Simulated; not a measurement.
Input

```
crystal:
  periodic: [false, false, false]
  atoms:
    - {symbol: Si, position_ang: [-1.164348, 0.287367, 0.523667]}
    - {symbol: O, position_ang: [-0.158068, 0.075334, -0.714008]}
    - {symbol: C, position_ang: [1.214105, -0.256135, -0.639376]}
    - {symbol: H, position_ang: [-0.824325, 1.436803, 1.373745]}
    - {symbol: F, position_ang: [-2.604033, 0.487996, -0.086761]}
    - {symbol: F, position_ang: [-1.201077, -1.001952, 1.444642]}
    - {symbol: H, position_ang: [1.769917, 0.475603, -0.044634]}
    - {symbol: H, position_ang: [1.614098, -0.255891, -1.653172]}
    - {symbol: H, position_ang: [1.353828, -1.249125, -0.204100]}
basis:
  gaussian: {orbitals: def2-TZVPP}
hamiltonian: {xc: pbe0, dispersion: d4}
output: {orbitals: {seedname: orbitals}}
```

Launched as:

```sh
dft run in.yaml --threads 4 --pin off --events-out ev --progress --plain --max-ram 9574MiB
```

The reactant side of a reaction path; geometry: PBE0-D4/def2-TZVP.

Theory: RKS PBE0-D4/def2-TZVPP.

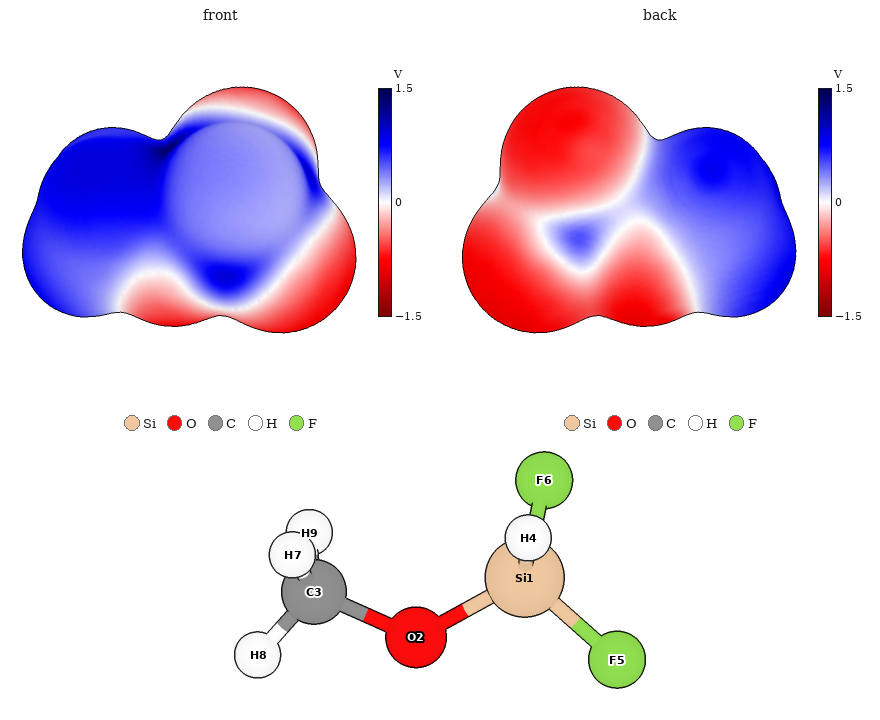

CH₄F₂OSi. The electrostatic potential painted on the density surface at 0.001 e/bohr³, seen from the front and from behind; red is negative and blue positive. The bare structure is drawn below in the same view.

Question: Which sites attract a positive test charge, and which a negative one?

Answer: A positive charge is drawn to the negative regions and a negative charge to the positive ones. The most negative region (about −0.8 V) lies over O2 and F5, the most positive (about +1.2 V) over Si1.

Time and hardware: the PBE0-D4/def2-TZVPP run behind this (9 atoms in its input) took 1.9 s of wall time on 4 threads of Arm Neoverse V2. The host was shared, so the time is rough. The program was a development build.
